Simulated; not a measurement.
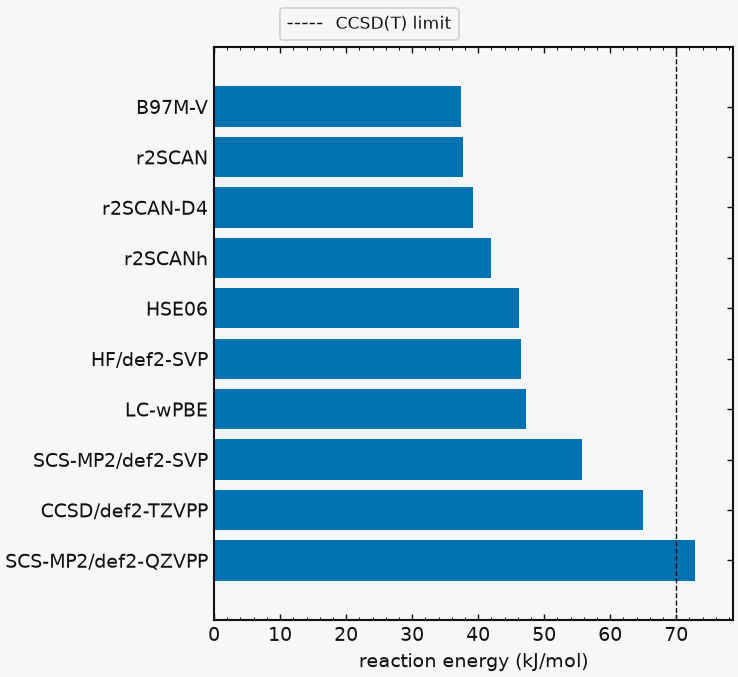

Electronic reaction energy of C₂H₃Br₃ (CC(Br)(Br)Br) + HF (F) → CBr₃F (FC(Br)(Br)Br) + CH₄ (C) (SMILES in brackets) at several levels (functionals in def2-TZVPP unless a basis is named), isolated molecules at PBE0-D4 triple-zeta geometries, minima by their frequencies, no zero-point or thermal terms. The line is frozen-core CCSD(T) at the basis limit (MP2 extrapolated from triple and quadruple zeta, plus CCSD(T) less MP2 in a smaller set). No dispersion term is added to r2SCAN, r2SCANh, HSE06 and LC-wPBE. The distance of HF/def2-SVP, SCS-MP2/def2-SVP, CCSD/def2-TZVPP and SCS-MP2/def2-QZVPP to the limit includes basis error. The limit lies 4.6 kJ/mol from CCSD(T)/def2-TZVPP, so the line itself is uncertain by a part of that.

**What range do the values span, the line included?**

From 37.4 kJ/mol (B97M-V) to 72.8 kJ/mol (SCS-MP2/def2-QZVPP).

**Which level comes closest to the line (CCSD(T) limit), and which misses most?**

Closest SCS-MP2/def2-QZVPP (72.8 kJ/mol), against 69.9 kJ/mol; farthest B97M-V (37.4 kJ/mol).

Known limits of this run: no scalar relativity up to krypton; outer-core shells are correlated without core-valence functions, which makes the correlated values less sure.
